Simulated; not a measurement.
A series of calculations on CH3AlBrCl and related structures

Part 1: Relaxation

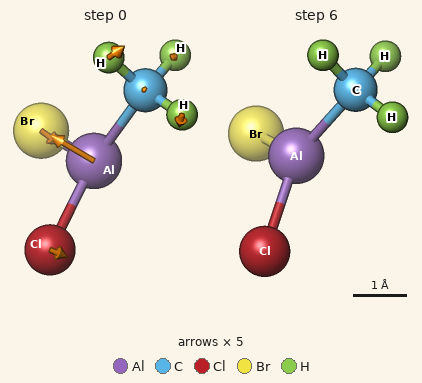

The structure of CH$_{3}$AlBrCl before (left) and after (right) a relaxation, at one scale. The orange arrows give the displacements, 5 times their true length.

The picture is a ball-and-stick view, seen from a free direction.

It is one of the separated products of a reaction.

The calculation used RKS PBE0-D4/def2-TZVP. Settings: force threshold 0.005 eV/Å; at most 200 steps.

Q: Describe what moved and what it gained.

A: After 5 accepted moves (6 points after the start) the energy has fallen by 10.3 kJ/mol. The largest force component goes from 0.97 to 0.0027 eV/Å. The line search rejected the trial step at point 4 of the run, counted from 0. The atom that moves furthest after the best rigid fit is the Al atom (0.20 Å). By element the largest moves are Al 0.20 Å, Br 0.10 Å, H 0.09 Å, Cl 0.08 Å, C 0.02 Å. Among the contacts that change: Al–Br 2.297 → 2.249 Å, Al–Cl 2.103 → 2.091 Å. Among the angles between lasting bonds that change: C–Al–Br 119.6° → 122.0°.

Part 2: Relaxation

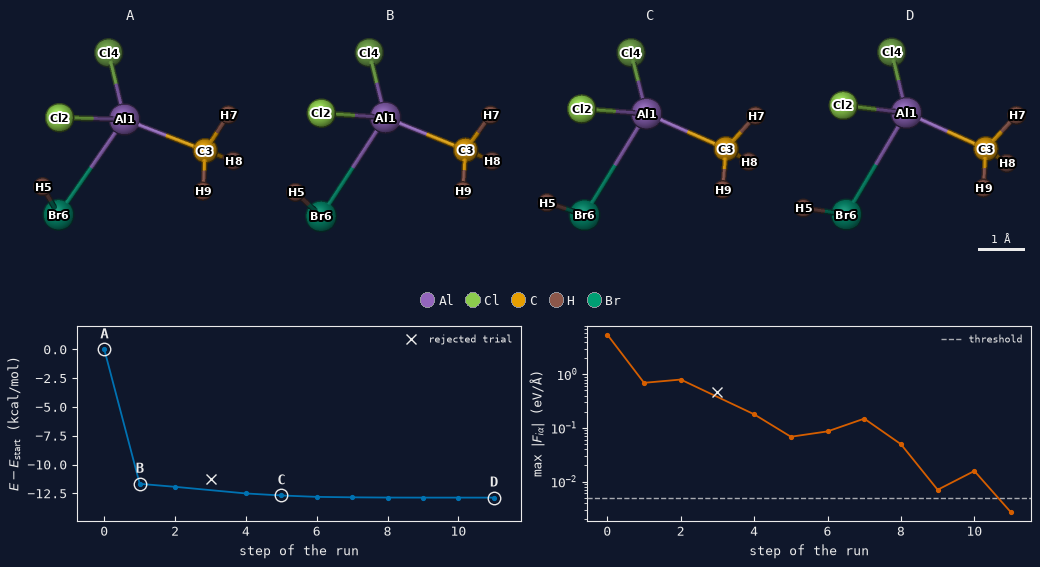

Frames of a relaxation of CH4AlBrCl2 (started from a transition state, displaced along its imaginary mode), marked on the history of the run. Style: ball-and-stick. Shown at a tilt.

Method: RKS PBE0-D4/def2-TZVP. Settings: force threshold 0.005 eV/Å; at most 200 steps.

> What happens along the run?

The atom that moves furthest after the best rigid fit is H5 (0.64 Å). Largest moves by element: H 0.64 Å, Cl 0.31 Å, Br 0.21 Å, Al 0.20 Å, C 0.05 Å. Among the contacts that change: Cl2–H5 2.044 → 2.894 Å, H5–Br6 1.290 → 1.427 Å, Al1–Br6 2.666 → 2.790 Å, Al1–Cl2 2.136 → 2.121 Å. Among the angles between lasting bonds that change: Al1–Br6–H5 61.2° → 87.1°, Cl2–Al1–Br6 83.1° → 92.5°, C3–Al1–Br6 106.4° → 99.1°. After 10 accepted moves (11 points after the start) the energy has fallen by 12.9 kcal/mol. Largest force component: 5.5 eV/Å at the start, 0.0027 eV/Å at the end. The line search rejected the trial step at point 3 of the run, counted from 0. Cost: 41 s on 8 threads of Arm Neoverse V1 (shared host). From step 0 to 1: H5 moves most (0.20 Å), energy −11.7 kcal/mol. From step 1 to 5: H5 moves most (0.30 Å), energy −1.01 kcal/mol. From step 5 to 11: H5 moves most (0.17 Å), energy −0.19 kcal/mol.

| step | E − E(0), kcal/mol | largest force component, eV/Å | note |
| --- | --- | --- | --- |
| 0 | 0.00 | 5.4919 |  |
| 1 | -11.66 | 0.6942 |  |
| 2 | -11.92 | 0.7986 |  |
| 3 | -11.21 | 0.4713 | rejected |
| 4 | -12.50 | 0.1796 |  |
| 5 | -12.67 | 0.0686 |  |
| 6 | -12.79 | 0.0863 |  |
| 7 | -12.83 | 0.1492 |  |
| 8 | -12.85 | 0.0497 |  |
| 9 | -12.86 | 0.0070 |  |
| 10 | -12.86 | 0.0158 |  |
| 11 | -12.86 | 0.0027 |  |

Part 3: Reaction

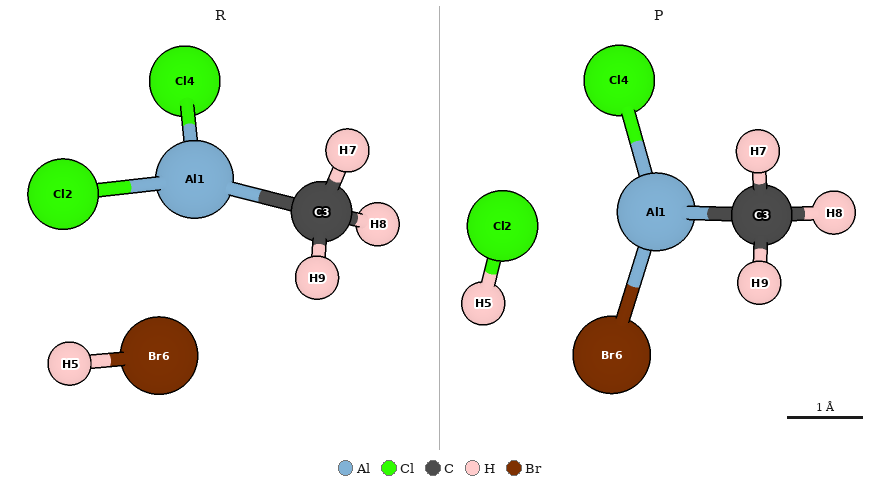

Reactant (R) and product (P) of one elementary step of CH4AlBrCl2. The picture is a ball-and-stick view, seen at a tilt.

Stationary points at PBE0-D4/def2-TZVP, single-point energies with CCSD(T)/CBS, CCSD(T), wB97X-V (def2-TZVPP where no basis is named). The energies are electronic, without zero-point or thermal terms, and both ends are the minima reached downhill from the saddle, with any fragments still in contact. CCSD(T)/CBS stands for a frozen-core estimate: MP2 correlation extrapolated from def2-TZVPP and def2-QZVPP, CCSD(T) minus MP2 from the smaller set.

R:
```xyz
9

Al    0.1658    0.6101    0.4483
Cl    2.1852    0.4071    1.0637
C    -0.3266    0.2871   -1.3926
Cl   -1.0271    1.8315    1.6796
H     0.8136   -1.9729    1.9727
Br   -0.5396   -1.8614    1.5338
H    -0.0852    1.1616   -2.0046
H    -1.3993    0.1040   -1.4930
H     0.2132   -0.5670   -1.8079
```

P:
```xyz
9

Al   -0.4629    0.1518    0.5504
Cl    2.0653   -0.0291    1.1344
C    -0.3737    0.2398   -1.3773
Cl   -0.9563    1.8426    1.6994
H     1.7044   -1.1250    1.7190
Br   -0.8799   -1.8605    1.5774
H     0.1598    1.1348   -1.7080
H    -1.3817    0.2831   -1.8001
H     0.1250   -0.6377   -1.7952
```

What is the transition state like, and how high is the barrier?

Answer. Counted by bonded pieces, R holds CH₃AlCl₂ + HBr and P holds CH₃AlBrCl + HCl. From R over the saddle to P, bonds form: Al1–Br6 (2.79 → 2.50 → 2.30 Å), Cl2–H5 (2.89 → 1.63 → 1.29 Å). Bonds break: Al1–Cl2 (2.12 → 2.27 → 2.60 Å), H5–Br6 (1.43 → 1.66 → 2.69 Å). The saddle has one imaginary mode, 338i cm⁻¹. With CCSD(T)/CBS the barrier is 0.31 eV from R and 0.31 eV from P, and P lies 0.00 eV below R.

| level | barrier from R (eV) | barrier from P (eV) | P less R (eV) |
| --- | --- | --- | --- |
| CCSD(T)/CBS | 0.31 | 0.31 | 0.00 |
| CCSD(T) | 0.32 | 0.33 | −0.01 |
| wB97X-V | 0.32 | 0.33 | −0.01 |

Saddle geometry:

```xyz
9

Al   -0.1037    0.3453    0.5294
Cl    2.0386   -0.0170    1.2019
C    -0.3393    0.2496   -1.3824
Cl   -0.9832    1.8215    1.7324
H     1.0418   -1.2318    1.6173
Br   -0.4876   -1.8779    1.6078
H     0.0749    1.1403   -1.8636
H    -1.4005    0.1969   -1.6399
H     0.1590   -0.6269   -1.8030
```

The saddle point in the same view, with dashed sticks for the bonds that form or break:

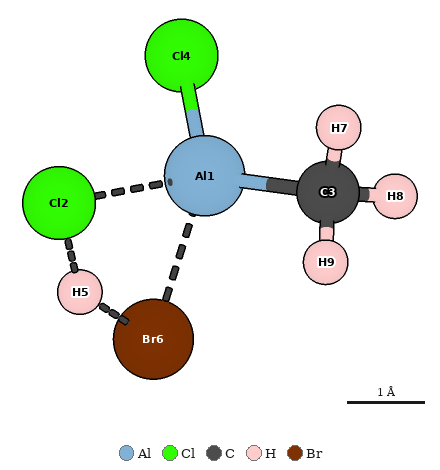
